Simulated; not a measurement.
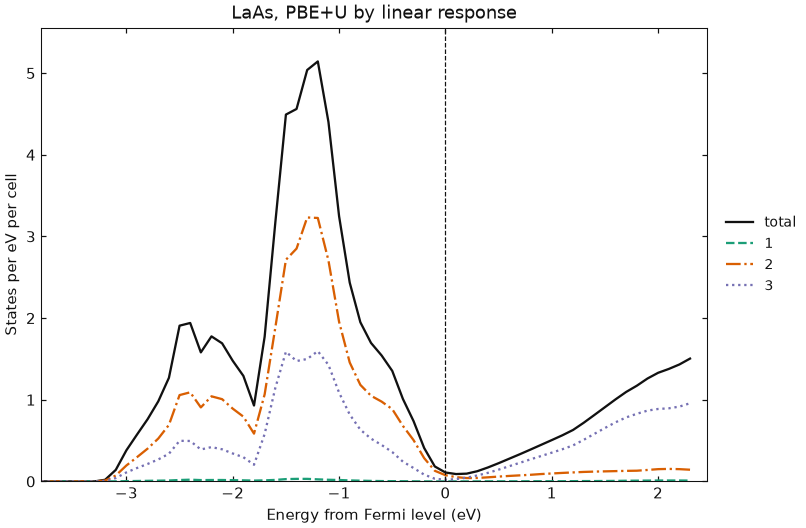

Density of states. Energies are counted from the Fermi level. The partial curves are projected on Löwdin-orthogonalised atomic shells.

The material is LaAs, space group Fm-3m, 2 atoms in the cell, rocksalt type.

Level of theory: DFT PBE+U by linear response, scalar-relativistic, plane waves, PAW, no spin polarisation, 8×8×8 k mesh, 420 eV cutoff.

The numbered curves are projections. Which is which? The candidates: As 4p, As 4s, La 5d.

1 is As 4s; 2 is As 4p; 3 is La 5d.

Metal or insulator, and how many states lie at the Fermi level?

It is a metal. The density of states at the Fermi level isn't well fixed here: it changes fast, and within 0.3 eV it runs from 0.09 to 0.74 per eV and cell.

Timing: the run behind this (2 atoms in its input) took 40 s of wall time on 4 threads of Arm Neoverse V2, with a peak memory of 0.5 GiB. The host was shared with other jobs. The program was a development build.
